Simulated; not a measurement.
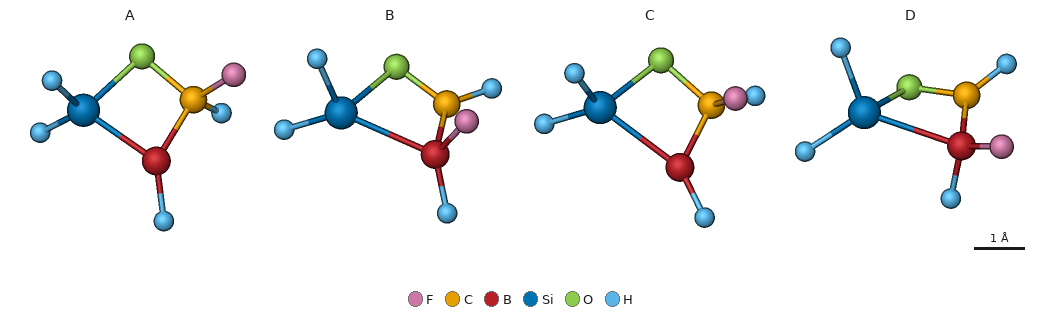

4 geometries from one relaxation of CH4BFOSi, in shuffled order. Style: ball-and-stick. Shown face on.

The run prepares the start of a later molecular dynamics calculation, from a guessed geometry.

Method: RKS revPBE/6-31G*. Set-up: no spin polarisation; force threshold 0.02 eV/Å; at most 40 steps.

**Order the frames from highest to lowest energy.**

A, C, B, D. They are steps 0, 9, 16, 28, at +54.0 kcal/mol, +31.0 kcal/mol, +9.49 kcal/mol relative to the last. Over 27 accepted moves (28 points after the start) the energy falls by 54.0 kcal/mol. The largest force component goes from 3.6 to 0.016 eV/Å. The line search rejected the trial step at point 13 of the run, counted from 0. The atom that moves furthest after the best rigid fit is the F atom (1.76 Å). Largest moves by element: F 1.76 Å, H 1.01 Å, O 1.00 Å, B 0.61 Å, C 0.46 Å, Si 0.15 Å. Some distances before and after: C–F 1.336 → 2.619 Å, B–F 2.377 → 1.377 Å, B–Si 1.832 → 2.111 Å, O–Si 1.736 → 1.829 Å. New bonds form, among them: B–F (2.38 → 1.38 Å). Bonds break, among them: C–F (1.34 → 2.62 Å). Bond angles that change, for instance: Si–B–H 130.0° → 92.6°, C–B–H 133.4° → 102.9°, B–C–H 111.9° → 134.1°. The run took 77 s on 2 threads of Arm Neoverse N1, on a shared host, peak memory 0.16 GiB.
